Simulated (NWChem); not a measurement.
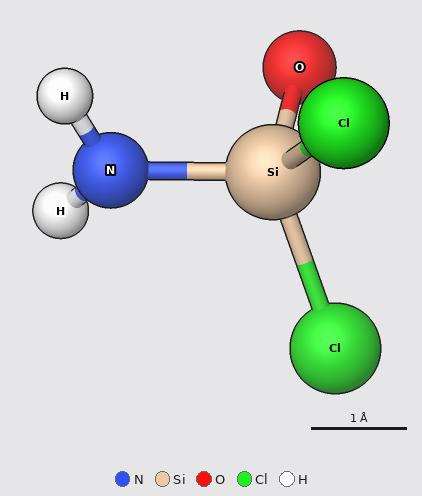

Fig. 1: The structure as given in the input (ball-and-stick view, seen at a tilt).

**SiNH2Cl2O: energy and gradient calculation**

- system: SiNH2Cl2O, multiplicity 2
- method: TPSS/6-31G, UKS (NWChem 7.3.0)

The run did not end well. The geometry comes from this level: PBE0-D4/def2-TZVP.

### The input
```python
from ase import Atoms
from ase.calculators.nwchem import NWChem

system = Atoms('NSiOClClHH', positions=[
    [0.430000, -0.083200, 0.976600],
    [-0.271600, 0.056200, -0.572500],
    [0.783100, -0.791700, -1.455700],
    [-2.137300, -0.738800, -0.562700],
    [-0.384500, 2.009200, -1.107200],
    [1.264300, 0.438800, 1.199800],
    [0.377400, -0.958600, 1.475900],
])

calc = NWChem(
    label='cl2h2nosi',
    theory='dft',
    memory='2200 mb',
    basis='6-31G',
    basispar='spherical bse',
    dft={'xc': 'xtpss03 ctpss03', 'mult': '2', 'grid': 'xfine', 'convergence': 'energy 1e-08', 'iterations': '100', 'mulliken': None},
)
system.calc = calc

forces = system.get_forces()
print("Total energy (eV):", round(system.get_potential_energy(), 6))
print("forces (eV/A):")
for s, f in zip(system.symbols, forces):
    print(f"{s:2s} {f[0]:10.5f} {f[1]:10.5f} {f[2]:10.5f}")
```

### File cl2h2nosi.nwi
```
title "cl2h2nosi"

permanent_dir cl2h2nosi

scratch_dir cl2h2nosi

start cl2h2nosi

geometry units angstrom nocenter noautosym noautoz
  N  4.2999999999999999e-01 -8.3199999999999996e-02 9.7660000000000002e-01
  Si -2.7160000000000001e-01 5.6200000000000000e-02 -5.7250000000000001e-01
  O  7.8310000000000002e-01 -7.9169999999999996e-01 -1.4557000000000000e+00
  Cl -2.1373000000000002e+00 -7.3880000000000001e-01 -5.6269999999999998e-01
  Cl -3.8450000000000001e-01 2.0091999999999999e+00 -1.1072000000000000e+00
  H  1.2643000000000000e+00 4.3880000000000002e-01 1.1998000000000000e+00
  H  3.7740000000000001e-01 -9.5860000000000001e-01 1.4759000000000000e+00
end

memory 2200 mb

basis spherical bse noprint
   * library 6-31G
end

dft
  xc xtpss03 ctpss03
  mult 2
  grid xfine
  convergence energy 1e-08
  iterations 100
  mulliken
end

task dft gradient
```

Launch command:
```bash
export ASE_NWCHEM_COMMAND="nwchem PREFIX.nwi > PREFIX.nwo"
python run.py
```

### What the run reported

```tsv
quantity	value
outcome	stopped at the time limit
basis functions	61
hardware	1 thread of Intel Xeon @ 2.90GHz (Ice Lake), 192 GiB of memory available, shared host
wall time	4.8 min
peak memory	0.078 GiB
```

The run was cut off by its time limit, so the output is incomplete.
